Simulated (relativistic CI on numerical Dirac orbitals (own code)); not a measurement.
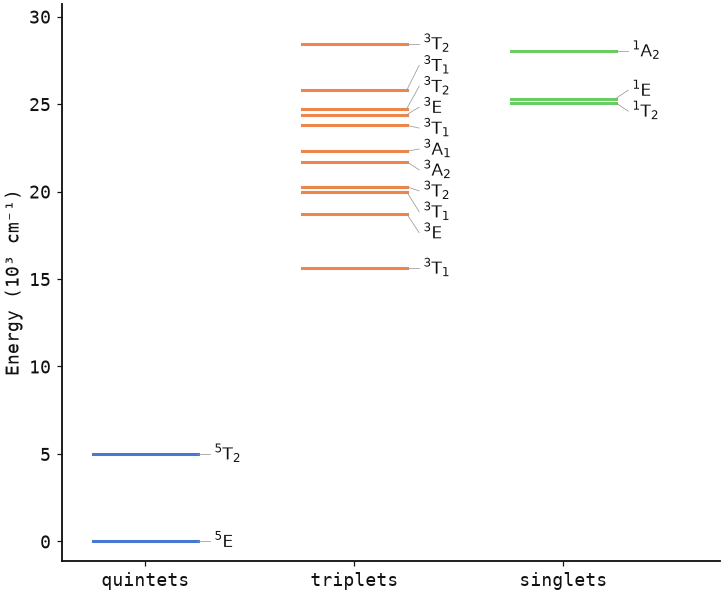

Terms of d⁴ with B = 820 and C = 3,730 cm⁻¹ in a field of Oh symmetry with 10Dq = 5,000 cm⁻¹. Parametric ligand-field model of a d shell (Racah B and C, crystal field, no spin-orbit coupling), computed by exact diagonalisation.

Question: Give the ground term and the d–d bands.

Answer: The ground term is ⁵E, high spin, with 1.0 electrons in the e pair. Lowest spin-allowed bands: ⁵T₂ at 5,000 cm⁻¹. Lowest spin-forbidden terms: ³T₁ at 15,600 cm⁻¹ and ³E at 18,700 cm⁻¹.
